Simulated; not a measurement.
**Ge, the end x = 1 of the diamond Si-Ge line (64 atoms): from LDA to hybrid functionals**

Aim: see how levels and forces of Ge, the end x = 1 of the diamond Si-Ge line (64 atoms) change from semilocal to hybrid functionals, and at what cost.

Main program and level: unnamed code; Kohn-Sham DFT, PBE, PAW (set soft_2), plane waves.

## Step 1: The starting structure

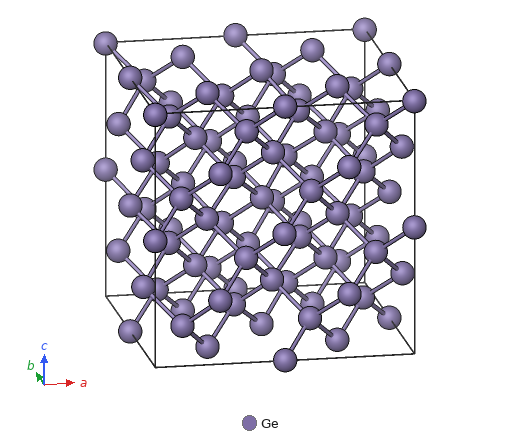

The starting structure, seen slightly off an axis (germanium purple). Bonds to atoms that aren't drawn are left out. Some periodic images of atoms are drawn too.

The cell holds 64 atoms: 64 Ge. Cell: a = 11.520 Å, b = 11.520 Å, c = 11.520 Å, α = 90.0°, β = 90.0°, γ = 90.0°. It derives from Ge. Diamond Si-Ge: 64 atoms, 64 of 64 Si sites given to Ge at random, cell and internal coordinates interpolated linearly between the end members (Vegard's rule); not relaxed, displaced by a Gaussian of 0.02 Å. Lattice constants are starting values near those of PBE.

What the set-up can't give: The host structure and its lattice constant were typed by rule, without a check against the phase diagram. The Brillouin zone is sampled at Γ only, in a cell whose shortest periodic width is 12 Å.

## Step 2: Plane-wave single point

This run is the reference for what follows, at a cutoff of 420 eV.

Input file input.yaml:

```yaml
crystal:
  lattice:
    - [11.52, 0.0, 0.0]
    - [0.0, 11.52, 0.0]
    - [0.0, 0.0, 11.52]
  atoms:
    - { symbol: Ge, position: [0.99928, 0.9999, 0.99629] }
    - { symbol: Ge, position: [0.12785, 0.12189, 0.12354] }
    - { symbol: Ge, position: [0.00087, 0.24784, 0.24816] }
    - { symbol: Ge, position: [0.12342, 0.37596, 0.37898] }
    - { symbol: Ge, position: [0.25007, 0.99806, 0.25094] }
    - { symbol: Ge, position: [0.37397, 0.12497, 0.37704] }
    - { symbol: Ge, position: [0.2487, 0.25002, 0.99848] }
    - { symbol: Ge, position: [0.37473, 0.37545, 0.12328] }
    - { symbol: Ge, position: [0.99941, 0.99959, 0.49889] }
    - { symbol: Ge, position: [0.12294, 0.12253, 0.62473] }
    - { symbol: Ge, position: [0.99953, 0.25387, 0.74577] }
    - { symbol: Ge, position: [0.1252, 0.37564, 0.87736] }
    - { symbol: Ge, position: [0.25087, 0.99853, 0.75] }
    - { symbol: Ge, position: [0.37594, 0.12446, 0.87634] }
    - { symbol: Ge, position: [0.24676, 0.25301, 0.50255] }
    - { symbol: Ge, position: [0.37442, 0.37606, 0.62508] }
    - { symbol: Ge, position: [0.99856, 0.50015, 0.00174] }
    - { symbol: Ge, position: [0.12434, 0.62435, 0.12487] }
    - { symbol: Ge, position: [0.00075, 0.75222, 0.2489] }
    - { symbol: Ge, position: [0.12588, 0.87538, 0.37177] }
    - { symbol: Ge, position: [0.24927, 0.49977, 0.24993] }
    - { symbol: Ge, position: [0.37557, 0.62146, 0.37508] }
    - { symbol: Ge, position: [0.24882, 0.7475, 0.00091] }
    - { symbol: Ge, position: [0.37628, 0.87387, 0.12646] }
    - { symbol: Ge, position: [0.99934, 0.50012, 0.49809] }
    - { symbol: Ge, position: [0.12775, 0.62038, 0.62484] }
    - { symbol: Ge, position: [0.00121, 0.74647, 0.74967] }
    - { symbol: Ge, position: [0.12487, 0.87643, 0.87717] }
    - { symbol: Ge, position: [0.2493, 0.4976, 0.75237] }
    - { symbol: Ge, position: [0.37711, 0.6242, 0.87561] }
    - { symbol: Ge, position: [0.25066, 0.75098, 0.50035] }
    - { symbol: Ge, position: [0.37744, 0.87198, 0.62681] }
    - { symbol: Ge, position: [0.50066, 0.99962, 0.00204] }
    - { symbol: Ge, position: [0.62093, 0.12702, 0.12567] }
    - { symbol: Ge, position: [0.49803, 0.25075, 0.24947] }
    - { symbol: Ge, position: [0.62949, 0.37819, 0.37577] }
    - { symbol: Ge, position: [0.74875, 0.99899, 0.24944] }
    - { symbol: Ge, position: [0.87403, 0.12343, 0.37397] }
    - { symbol: Ge, position: [0.74952, 0.2491, 0.99879] }
    - { symbol: Ge, position: [0.87339, 0.37943, 0.12244] }
    - { symbol: Ge, position: [0.49823, 0.00075, 0.49944] }
    - { symbol: Ge, position: [0.62574, 0.12639, 0.62719] }
    - { symbol: Ge, position: [0.50131, 0.24827, 0.75193] }
    - { symbol: Ge, position: [0.62194, 0.3748, 0.87414] }
    - { symbol: Ge, position: [0.74816, 0.00103, 0.74968] }
    - { symbol: Ge, position: [0.87677, 0.12243, 0.87647] }
    - { symbol: Ge, position: [0.75086, 0.25022, 0.49754] }
    - { symbol: Ge, position: [0.87456, 0.37231, 0.62138] }
    - { symbol: Ge, position: [0.50569, 0.50169, 0.00311] }
    - { symbol: Ge, position: [0.62426, 0.62621, 0.12621] }
    - { symbol: Ge, position: [0.50104, 0.75001, 0.2496] }
    - { symbol: Ge, position: [0.62141, 0.87606, 0.37574] }
    - { symbol: Ge, position: [0.75194, 0.49952, 0.25302] }
    - { symbol: Ge, position: [0.87422, 0.62282, 0.37663] }
    - { symbol: Ge, position: [0.74919, 0.74782, 0.00022] }
    - { symbol: Ge, position: [0.87631, 0.87542, 0.12586] }
    - { symbol: Ge, position: [0.50713, 0.50143, 0.50266] }
    - { symbol: Ge, position: [0.62155, 0.62563, 0.62634] }
    - { symbol: Ge, position: [0.49937, 0.74848, 0.75069] }
    - { symbol: Ge, position: [0.62445, 0.87397, 0.877] }
    - { symbol: Ge, position: [0.75232, 0.50053, 0.74921] }
    - { symbol: Ge, position: [0.87589, 0.62644, 0.87609] }
    - { symbol: Ge, position: [0.74748, 0.74941, 0.50062] }
    - { symbol: Ge, position: [0.87608, 0.87667, 0.62632] }
kpoints:
  mp_grid: { grid: [1, 1, 1] }
hamiltonian:
  xc: pbe
scf:
  occupations: { method: fermi_dirac, width: 0.05 }
output:
  forces: true
  stress: true
  populations: true
  dos:
    method: { smearing: { sigma: 0.08 } }
    de: 0.1
    projected: { site_lists: { Ge: [Ge] } }
  eigenvalues: true
  write_density: true
  write_potential: true
  volumetric_format: npy
```

Run with:

```bash
dft run input.yaml --threads 4 --pin off --max-ram 8192MiB --backend cpu --events-out ev --progress --plain --runs-dir out
```

Numbers of over 12 decimals in the logs are rounded to 6 here.

The program printed:

```text
Engine: dft, x86_64-unknown-linux-gnu
Pseudopotentials: kind: paw
Pseudopotential: Ge, paw, valence charge 14, recommended cutoff 420 eV (normal), Ge.paw
[... 5 lines on functional and potentials left out ...]
Crystal: 64 atoms, lattice volume = 1528.824 Å³
Basis set: ecut = 420 eV, 29855 PW (Γ), exchange–correlation on 160×160×160 points (8 copies of the dense FFT grid, shifted against one another)
Bands: 538, of which v1, the nominal top of the filled ones, is band 448 counted from 1 (447 counted from 0)
Symmetry: 1 space group operations
Space group: P1 (ITA 1), of the structure as read, at distance tolerance 1.2e-4 Å
k-points: 1
[... 3 lines on functional and potentials left out ...]
Initial density: superposition of atomic densities (neutral atoms: chi_scale 0, normalization atom), corrected by the library's trained network
Initial wavefunctions: pseudopotential atomic-orbital guess
Functional: x = pbe(κ = 0.804, μ = 0.219515), c = pbe(β = 0.066725)
SCF iter   1: F=—  HF=-274870.468478 eV  |F-HF|=—  |Δ(HF+E_count)|=         —  Δρ=1.88e-3  dr2=4.42e-2  ethr=1.77e-3  ⟨swp⟩=5.0  Hψ=1659  notcnv=0  defer=55
preconditioner: auto → LDOS  [insulator: Δε(μ)=0.420 eV  Ē_g=22.335 eV  σ=0.050 eV  W_gap=0.54  n_scr=388 (ndim 8)  ℏωp=28.4 eV  f_vac=0.091  D(μ)=54.78/eV (n_scr^D=436)  ε∞_Penn≈2.6  β→1.0]
SCF iter   2: F=—  HF=-274870.461028 eV  |F-HF|=—  |Δ(HF+E_count)|=   7.45e-3  Δρ=1.58e-3  dr2=2.14e-2  ethr=4.93e-6  ⟨swp⟩=2.0  Hψ=1085  notcnv=0  defer=61
SCF iter   3: F=—  HF=-274870.438273 eV  |F-HF|=—  |Δ(HF+E_count)|=   2.28e-2  Δρ=2.85e-4  dr2=2.18e-3  ethr=2.39e-6  ⟨swp⟩=2.0  Hψ=930  notcnv=0  defer=61
SCF iter   4: F=—  HF=-274870.438181 eV  |F-HF|=—  |Δ(HF+E_count)|=   9.16e-5  Δρ=1.07e-4  dr2=5.17e-4  ethr=2.43e-7  ⟨swp⟩=2.0  Hψ=609  notcnv=0  defer=61
SCF iter   5: F=—  HF=-274870.438033 eV  |F-HF|=—  |Δ(HF+E_count)|=   1.48e-4  Δρ=4.38e-5  dr2=1.11e-4  ethr=5.77e-8  ⟨swp⟩=2.0  Hψ=930  notcnv=0  defer=61
SCF iter   6: F=—  HF=-274870.437994 eV  |F-HF|=—  |Δ(HF+E_count)|=   3.92e-5  Δρ=2.34e-5  dr2=1.57e-5  ethr=1.24e-8  ⟨swp⟩=2.0  Hψ=930  notcnv=0  defer=61
SCF iter   7: F=—  HF=-274870.439862 eV  |F-HF|=—  |Δ(HF+E_count)|=   1.87e-3  Δρ=6.34e-6  dr2=1.46e-6  ethr=1.75e-9  ⟨swp⟩=2.0  Hψ=930  notcnv=0  defer=61
SCF iter   8: F=—  HF=-274870.439862 eV  |F-HF|=—  |Δ(HF+E_count)|=   2.05e-7  Δρ=2.61e-6  dr2=2.89e-7  ethr=1.63e-10  ⟨swp⟩=2.0  Hψ=929  notcnv=0  defer=61
SCF iter   9: F=-274870.439862 eV  HF=-274870.439862 eV  |F-HF|=6.95e-8  |Δ(HF+E_count)|=   7.61e-8  Δρ=1.30e-6  dr2=7.42e-8  ethr=1.12e-11  ⟨swp⟩=14.0  Hψ=3981  notcnv=0
SCF 1 converged in 9 iterations: F = -274870.439862 eV  dr2 = 7.42e-8
  greatest PAW one-centre occupation: 0.998 electrons in one spin orbital (limit 2), on the Ge atom at site 34 (counted from 0), in its partial waves of l = 2
SCF converged after 9 iterations
Free energy (F): -274870.439862 eV
Harris-Foulkes:  -274870.439862 eV  (|F-HF|=6.95e-8)
Internal energy: -274870.031240 eV  (E = F + TS)
E sigma→0 (E₀):  -274870.235551 eV
Entropy (-TS):   -0.408622 eV (-6.385 meV/atom)
Fermi energy:    7.883454 eV
--- Per-component energies (eV) ---
  E_band       = -10026.345661
  E_kinetic    = 7119.752032
  E_local      = -160658.715593  (includes V_loc(G=0)·N_el)
  E_nonlocal   = 26756.062609
  E_hartree    = 70426.349947
  E_xc         = -4828.446987
  E_vxc        = -4122.195016  (∫ρ·V_xc dr)
  E_paw        = -129241.600815  (= ΣΔE_a)
  E_vpaw       = -19974.007297  (= ΣTr[D̂ρ^β])
  E_aug_tail   = 0.023802  (compensation charges beyond the density's cutoff)
  E_ewald      = -84443.456233
  E_smearing   = -0.408622  (= −TS)
  E_closure    = -0.000000  (closes the sum)
  Σ components = -274870.439862   (vs F -274870.439862, Δ=0.00e0)
--- Forces (eV/Å), atoms counted from 1 ---
  atom   1  Ge     0.17797495    -0.10484909     0.49652165
  atom   2  Ge    -0.23951795     0.11076553     0.07062784
  atom   3  Ge    -0.04265739     0.23591580    -0.03344717
  atom   4  Ge    -0.02303014    -0.17567598    -0.55395452
  atom   5  Ge     0.28974510     0.19082326    -0.17564322
  atom   6  Ge    -0.23161195     0.23676446    -0.04897283
  atom   7  Ge     0.25471614    -0.09041977     0.07868316
  atom   8  Ge    -0.03019556     0.03810690     0.07336881
  atom   9  Ge     0.06750965    -0.07976718    -0.11945952
  atom  10  Ge     0.12326676     0.19019444     0.12512709
  atom  11  Ge     0.11536264    -0.44203455     0.44147855
  atom  12  Ge    -0.31405799    -0.07538534    -0.15540095
  atom  13  Ge     0.03623274     0.06875087    -0.01418380
  atom  14  Ge    -0.12013745    -0.06596635    -0.02988937
[...]
atom  63  Ge     0.12910611     0.16952216     0.01408760
  atom  64  Ge    -0.17575605    -0.29096264    -0.02553485
  max |Σ_I F_I| component: 2.72e-6 eV/Å
--- Stress (GPa, compression-positive) ---
        2.271435      -0.232408       0.033699
       -0.232408       2.281865       0.067612
        0.033699       0.067612       2.265695
  P = ⅓ Tr σ = 2.2730 GPa (22.730 kbar)
--- Band table (eV) ---
  k-point 0: bands = ["-16.8556", "-16.8479", "-16.8438", "-16.8385", [... 522 levels ...], "12.6468", "12.6506", "12.6557", "12.6912", "12.7912", "12.8006", "12.8138", "12.8279", "12.8366", "12.8445", "12.8536", "12.8664"]
--- Löwdin populations: 64 sites ---
  site symbol       q [e]
     0     Ge     13.9756
     1     Ge     13.9837
     2     Ge     13.9858
[...]
63     Ge     13.9854
  spilling = 0.001346 (of n_electrons = 896.000000)
```

Elapsed: 17 s, on 4 threads of Intel Xeon 6975P-C (Granite Rapids), shared host; peak memory 2.3 GiB.

Reading the cycles: dr2 is the Hartree energy of the density residual (eV), the measure of convergence; HF is the Harris–Foulkes estimate of the energy, which meets the free energy F at convergence.

Read from the output:

* free energy: -274870.4399 eV
* free energy per atom: -4294.8506 eV/atom
* SCF cycles: 9
* pressure: 2.273 GPa
* r.m.s. force component: 0.2308 eV/Å
* longest force: 0.8554 eV/Å
* Fermi energy: 7.883 eV
* levels partly filled by over 2 per cent: 7
* spilling of the projection: 0.001346

The r.m.s. force component of 0.23 eV/Å and the pressure of 2.3 GPa set the scale for the differences below.

(Continued in part 2 of 3.)

[Logs are printed without paths, hosts, clocks, repeated set-up lines and the standing remarks that a program may print on its own settings, such as how far it seeks lower states.]

[Hosts, paths, dates, database ids (printed as entryN), source tags and the programs' standing remarks are cut or masked in the printed files.]
